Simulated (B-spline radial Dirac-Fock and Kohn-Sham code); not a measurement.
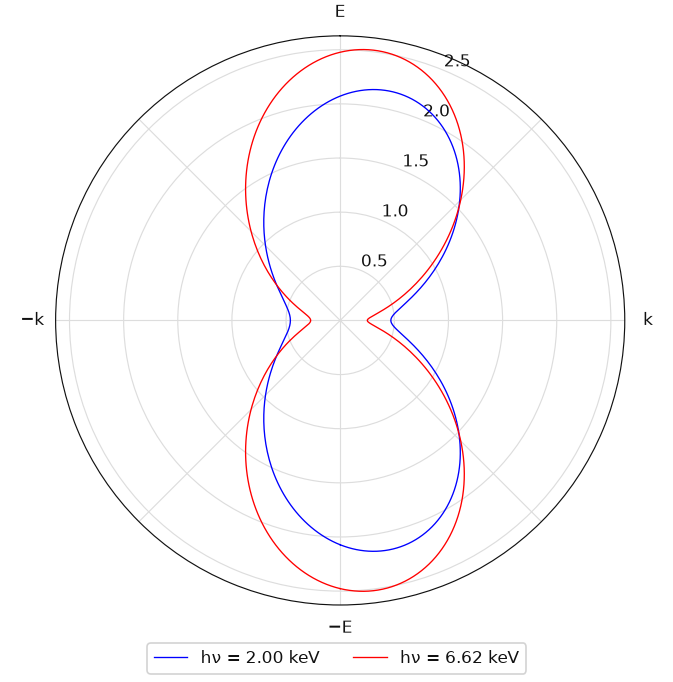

**Figure.** Angular distribution of photoelectrons from P1 (6s) in the plane of the polarisation E (up) and the photon direction k (right), relative to an isotropic one. It refers to bohrium in charge state +5 (Bh⁵⁺). Computed with a radial B-spline solver: a Dirac–Hartree–Slater potential; 1 + βP₂(cos θ) + (δ + γ cos²θ) sin θ cos φ with E1 and E1–E2 terms. Open shells are averaged over j.

Describe what the figure shows.

At 2.00 keV, β = 1.072, γ = 0.820 and δ = 0.004. At 6.62 keV, β = 1.477, γ = 0.602 and δ = −0.011. At 6.62 keV the emission 45° forward of E is 1.4 times that 45° backward, and the lobe peaks 7.0° from E towards k.
